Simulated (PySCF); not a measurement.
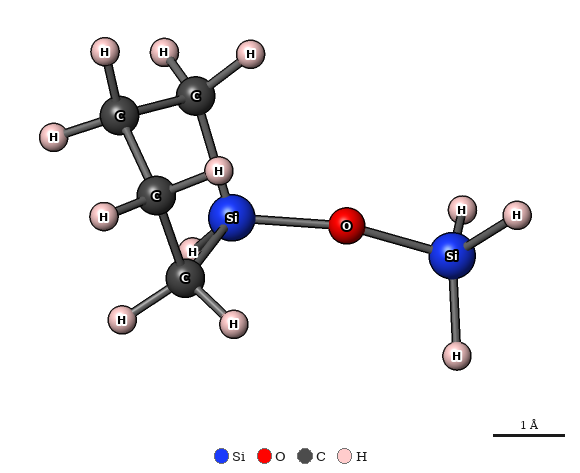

This is the input geometry for a relaxation of C$_{4}$H$_{12}$OSi$_{2}$. Style: ball-and-stick. Shown at a tilt.

The start comes from GFN2-xTB. Its atoms were then displaced at random by about 0.01 Å.

Theory: PBE0-D3(BJ)/def2-SVP geometry optimisation, gas phase (PySCF).

```xyz
19

Si    3.4252    0.2608    0.1089
O     1.8024    0.1930   -0.1525
Si    0.3642   -0.0722   -0.8875
C    -0.8481    1.2956   -0.4955
C    -2.1565    0.5037   -0.1740
C    -1.7632   -0.6944    0.6787
C    -0.6221   -1.4476   -0.0409
H     3.5504    0.7133    1.4915
H     3.9700   -1.0356   -0.1079
H     3.9400    1.2650   -0.8255
H     0.6357   -0.2888   -2.2954
H    -1.0539    1.9998   -1.2940
H    -0.6012    1.8849    0.3685
H    -2.9032    1.1333    0.3643
H    -2.6145    0.1498   -1.0921
H    -2.6195   -1.3346    0.8687
H    -1.3946   -0.3371    1.6475
H    -0.0799   -2.0614    0.6604
H    -1.0619   -2.1204   -0.7875
```

> Where does the relaxation end?

Over 21 geometry steps the energy falls by 0.292 eV. H10 moves most after the best rigid fit: 1.26 Å. By element the largest moves are H 1.26 Å, O 0.36 Å, Si 0.22 Å, C 0.19 Å. Near-neighbour distances that change, for instance: Si1–H9 1.423 → 1.495 Å, Si3–H11 1.450 → 1.497 Å, O2–Si3 1.637 → 1.668 Å, Si1–H10 1.465 → 1.496 Å. Among the angles between lasting bonds that change: Si1–O2–Si3 160.9° → 145.2°, Si3–C4–H13 114.9° → 107.1°, O2–Si1–H10 105.9° → 110.5°. Among other motions, torsion angles change about O2–Si3 by about 30°, Si1–O2 by about 25°.

The structure at the end:

```xyz
19

Si    3.3495    0.1967    0.1829
O     1.7378    0.5169   -0.0007
Si    0.3572    0.1440   -0.8592
C    -1.0236    1.3643   -0.4585
C    -2.2129    0.4607   -0.0910
C    -1.6838   -0.7851    0.6299
C    -0.5398   -1.3838   -0.2050
H     3.9811    1.3236    0.9268
H     3.5446   -1.0689    0.9546
H     4.0110    0.0507   -1.1508
H     0.7341    0.0480   -2.3048
H    -1.2590    2.0855   -1.2552
H    -0.6949    1.9492    0.4185
H    -2.9618    0.9908    0.5198
H    -2.7333    0.1438   -1.0126
H    -2.4896   -1.5138    0.8165
H    -1.2972   -0.4876    1.6210
H     0.0972   -2.0775    0.3647
H    -0.9474   -1.9505   -1.0609
```

The end point in the same view:

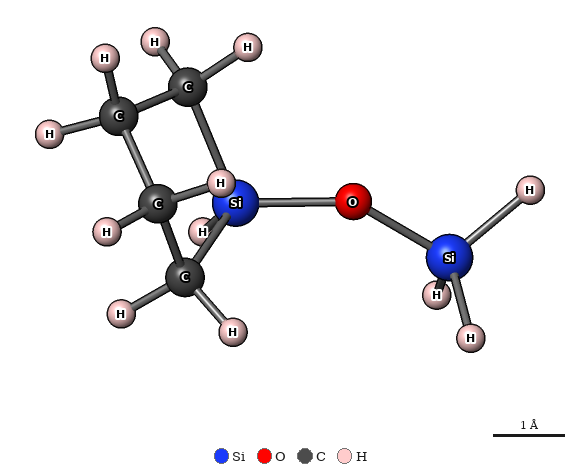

The PBE0-D3(BJ)/def2-SVP geometry optimisation behind this (19 atoms in its input) took 7.2 min of wall time on one thread of Arm Neoverse N1, with a peak memory of 0.69 GiB. The host was shared with other jobs.
